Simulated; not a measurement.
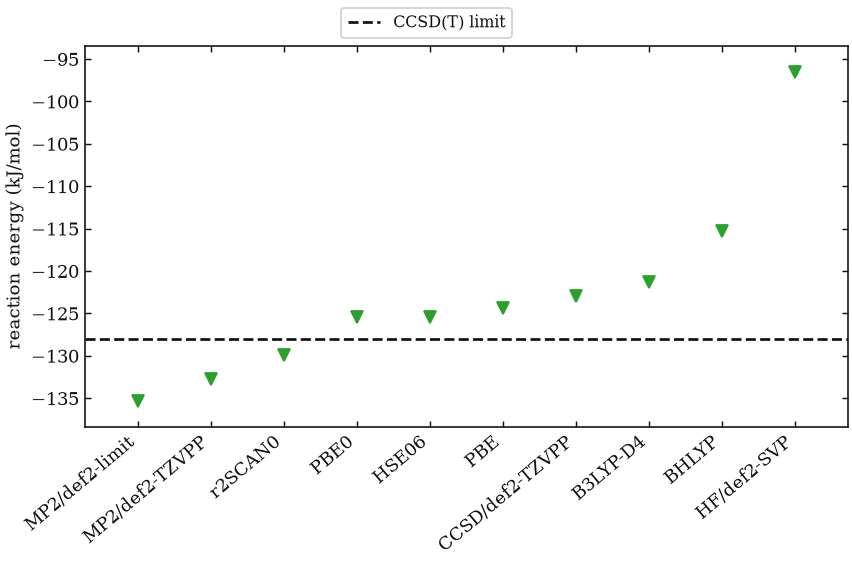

Electronic reaction energy of CH₇ClOSi₂ (CO[SiH2][SiH2]Cl) → CH₇ClOSi₂ (C[Si](O)([SiH3])Cl) (SMILES in brackets) at several levels (functionals in def2-TZVPP unless a basis is named), isolated molecules at PBE0-D4 triple-zeta geometries, minima by their frequencies, no zero-point or thermal terms. The line is frozen-core CCSD(T) at the basis limit (MP2 extrapolated from triple and quadruple zeta, plus CCSD(T) less MP2 in a smaller set). No dispersion term is added to r2SCAN0, PBE0, HSE06, PBE and BHLYP. The distance of MP2/def2-TZVPP, CCSD/def2-TZVPP and HF/def2-SVP to the limit includes basis error.

**What do zero-point energy and temperature add?**

Zero-point change −1.2 kJ/mol; at 298.15 K and 1 bar the CCSD(T) limit plus thermal terms gives an enthalpy of reaction of −128.0 and a free energy of −125.9 kJ/mol (harmonic PBE0-D4 modes, ideal gas).

**Give the values.**

| level | kJ/mol | less CCSD(T) limit |
| --- | --- | --- |
| MP2/def2-limit | −135.3 | −7.3 |
| MP2/def2-TZVPP | −132.7 | −4.7 |
| r2SCAN0 | −129.9 | −1.9 |
| PBE0 | −125.5 | 2.5 |
| HSE06 | −125.4 | 2.6 |
| PBE | −124.4 | 3.6 |
| CCSD/def2-TZVPP | −122.9 | 5.1 |
| B3LYP-D4 | −121.3 | 6.7 |
| BHLYP | −115.3 | 12.7 |
| HF/def2-SVP | −96.5 | 31.5 |
| CCSD(T) limit | −128.0 | 0.0 |

Known limits of this run: one conformer of each flexible molecule.
